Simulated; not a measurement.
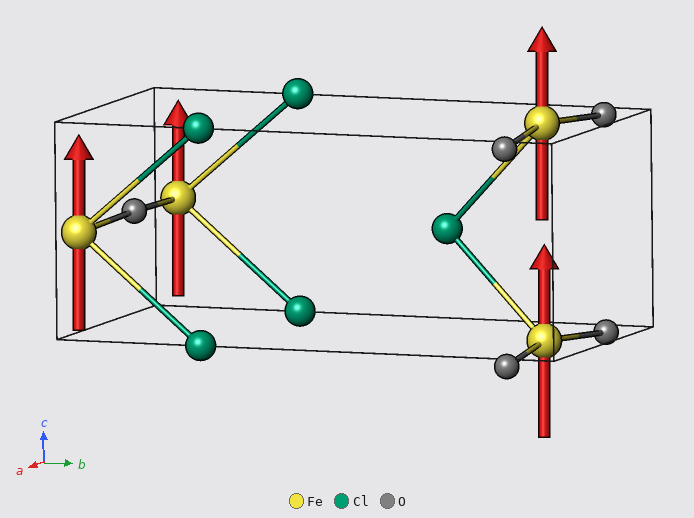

The figure gives a ball-and-stick picture of the atoms, viewed slightly off an axis. The simulation cell is drawn as a box. Arrows are the site magnetic moments above 0.25 μB (those induced on non-metal atoms are left out); longer means larger, and red and blue are up and down (without spin-orbit coupling the axis itself is arbitrary).

This is the lowest state found for FeClO. Electronic-structure method: DFT, PAW plane waves, r2SCAN. Parameters: a kinetic-energy cutoff of 500 eV, a 5×3×6 k-point grid, Fermi-Dirac smearing of 0.1 eV, collinear spins.

### Read the magnetic state from the picture.

Ferromagnetic (within this cell). Site moments: 2 Fe +3.3 to +3.4 μB. The net spin moment of the whole cell is 9.1 μB, including what lies between the atoms and on sites without an arrow.

Note that this is a known structure type with the cell strained and the atoms shaken on purpose, and that it hasn't been relaxed. It was the input of a calculation with the program.

At this level of theory the cell isn't at rest (compressed, at 11 GPa), so its distances can differ from those at equilibrium, the more so the softer the solid, and its magnetic state may change on relaxation.

The run behind this (6 atoms in its input) needed 3.7 min (wall time) on one thread (processor not recorded). The program was a development build.
